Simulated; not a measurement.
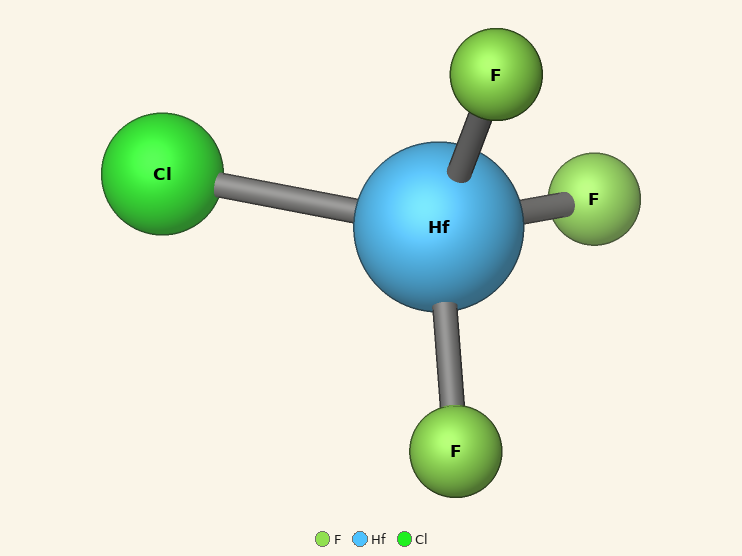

The picture shows the input geometry.

Input:

```yaml
crystal:
  periodic: [false, false, false]
  atoms:
    - {symbol: F, position_ang: [-0.671888, -0.515514, 1.714542]}
    - {symbol: Hf, position_ang: [0.015857, -0.091310, 0.004723]}
    - {symbol: F, position_ang: [1.827954, -0.626510, -0.074747]}
    - {symbol: F, position_ang: [-0.961433, -1.048142, -1.301352]}
    - {symbol: Cl, position_ang: [-0.160490, 2.207877, -0.384566]}
basis:
  gaussian: {orbitals: def2-SVP}
hamiltonian: {xc: {name: r2SCAN}}
md: {timestep: 0.5 fs, n_steps: 20, ensemble: nve, temperature: 1500, initial_velocities: maxwell_boltzmann, seed: 910}
```

Command:

```sh
dft run in.yaml --threads 4 --pin off --events-out ev --progress --plain --max-ram 10444MiB
```

Result (its end):

```
mean field -21975.27406423 eV, -807.5764264847 hartree, gradient 6.5e-6 eV, S^2 0.000000; 1 other end points of the search recorded, 0 dependent functions left out
the calculation of the forces begins
reference -21975.27409057 eV, -807.5764274526 hartree; 28, 28 occupied and 64, 64 virtual orbitals, 953 factors
md step    20: t =    10.00 fs  T =  1034.3 K  F+E_penalty+E_count = -21975.27406423 eV  E_kin = 0.401065 eV  conserved = -21974.87299964 eV  (49 SCF iters)
Total energy: -21975.27409057 eV, -807.5764274526 hartree
Atom 0 at    -0.606223    -0.479455     1.684746 Å, force    -0.988695    -0.609518     2.413667 eV/Å
Atom 1 at     0.025212    -0.087908     0.019333 Å, force    -0.278125     0.187928    -3.861946 eV/Å
Atom 2 at     1.787575    -0.763671    -0.057870 Å, force     0.421094     0.019880     0.045355 eV/Å
Atom 3 at    -0.953535    -1.039131    -1.399331 Å, force     0.690156     0.701779     1.273803 eV/Å
Atom 4 at    -0.225375     2.240104    -0.398695 Å, force     0.155570    -0.300069     0.129121 eV/Å
Dipole moment:     0.036794    -0.025302     0.171878 e Å
```

The run converged.

A run of the calculation behind this (5 atoms in its input) took 36 s of wall time on 4 threads of Arm Neoverse V2. The host was shared with other jobs. The program was a development build.
